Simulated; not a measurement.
**FH3Si2: density, localisation and related maps**

```yaml
atoms:
  - { symbol: F, position_ang: [-1.8286, -1.5944, -2.0117] }
  - { symbol: Si, position_ang: [-1.4897, -0.2830, -1.1212] }
  - { symbol: Si, position_ang: [0.5079, 0.3323, -2.3903] }
  - { symbol: H, position_ang: [0.1631, 0.5115, -3.8308] }
  - { symbol: H, position_ang: [1.1550, 1.5834, -1.9066] }
  - { symbol: H, position_ang: [1.5079, -0.7718, -2.2967] }
```

Geometry: r2SCAN-D4/def2-TZVP.

All numbers below come from isolated molecule in a Gaussian basis; Kohn-Sham density functional theory, functional PBE0.

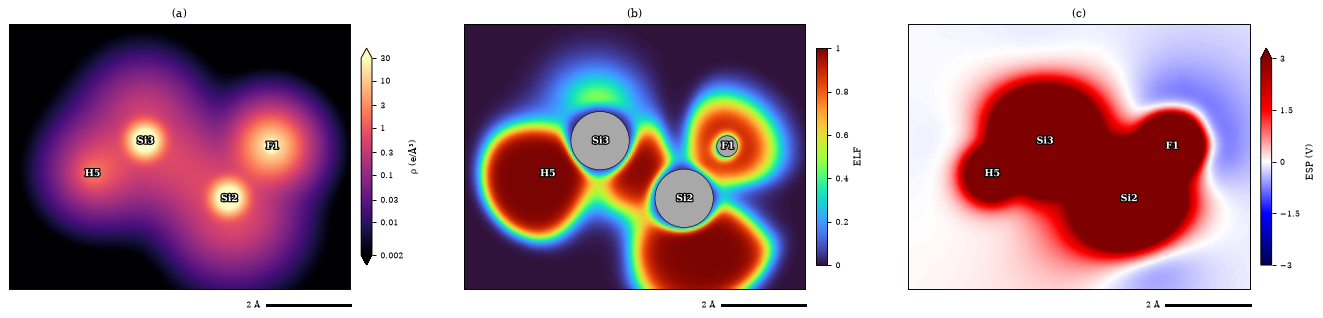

Figure 1. (a) electron density; (b) ELF; (c) electrostatic potential on the plane of atoms F1, Si2 and Si3. Grey discs cover the atomic cores in the ELF map.

**Read the bonding off the picture.**

- The section cuts through F, Si and H sites.
- Si–F (1.62 Å): the density is about 1.1 e/Å³ at the midpoint; the ELF peaks at about 0.85 in the valence shell of F, 0.5 Å from its nucleus, and is about 0.55 at the midpoint.
- Si–Si (2.45 Å): ρ is about 0.58 e/Å³ halfway; the ELF peaks at about 1 between the atoms; localised, covalent bonding.
- Si–H (1.49 Å): ρ is about 0.78 e/Å³ halfway; the ELF climbs to about 1 towards the hydrogen, as it does in any bond to H.
- The ELF also peaks beside Si2 and F1, away from the bonds: lone-pair regions.
- In this plane, outside the dense part of the molecule, the potential is most negative (−0.8 V) near F1.

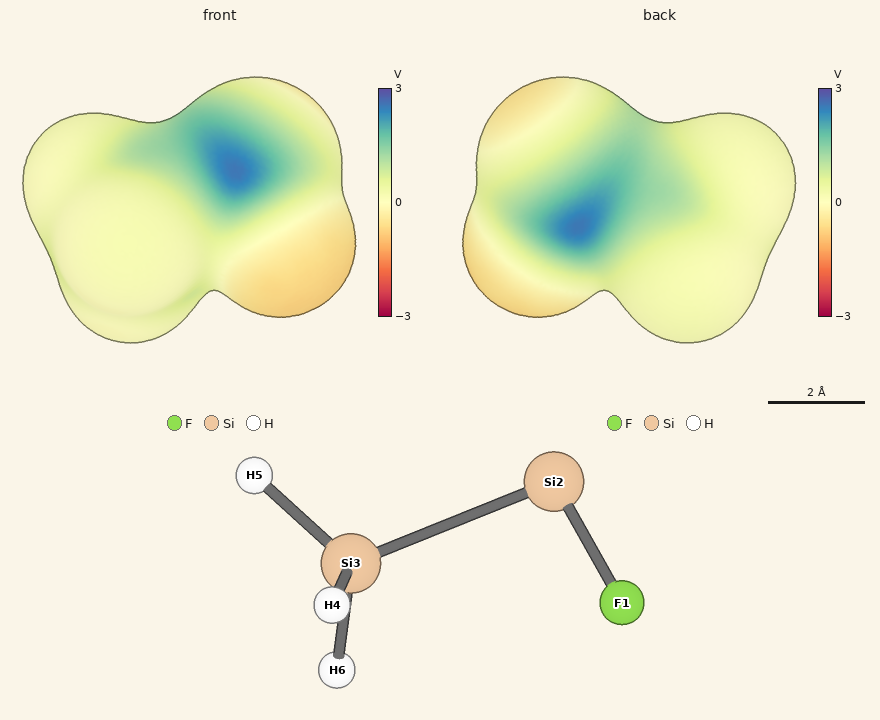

Figure 2. The electrostatic potential painted on the density surface at 0.002 e/bohr³, seen from the front and from behind; the colour scale runs from red (negative) to blue (positive). The bare structure is drawn below in the same view.

**Where is the surface potential most negative and most positive?**

The most negative region (about −0.7 V) lies over F1, the most positive (about +2.5 V) over Si2.

**How polar is the molecule by this calculation?**

Its dipole moment is 0.85 D.

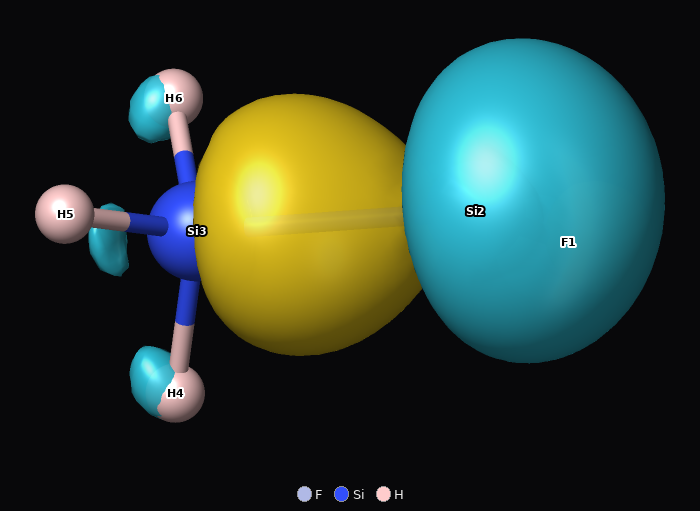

Figure 3. One frontier orbital at ±0.15 Å⁻³ᐟ² (yellow and cyan are the two phases), seen from one side.

**Which orbital is it: HOMO or LUMO?**

The HOMO, at −6.45 eV. Its weight (Hirshfeld) is mainly on Si2 (about 60 %), Si3 (about 30 %) and F1 (about 5 %).

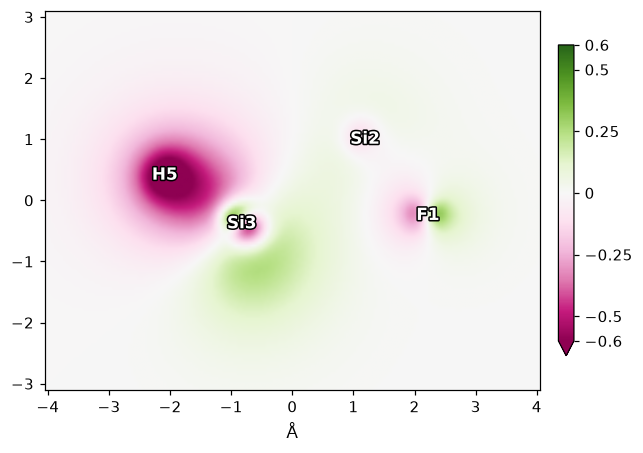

Figure 4. The HOMO−1 on the plane of atoms Si2, Si3 and H5 (values in Å⁻³ᐟ²; the overall sign is arbitrary).

**Where does this orbital lie, and at what energy?**

Its weight (Hirshfeld) is mainly on Si3 (about 40 %), H5 (about 35 %), H6 (about 10 %) and H4 (about 10 %). Its energy is −9.80 eV.

Run time: the run behind this (6 atoms in its input) took 2 s (wall time) on 2 threads of Intel Xeon Platinum 8375C (Ice Lake). The command was `dft run input.yaml --threads 2 --pin off --max-ram 4350MiB --events-out events.jsonl --progress --plain --runs-dir runs`. The host was shared with other jobs. The program was a development build.
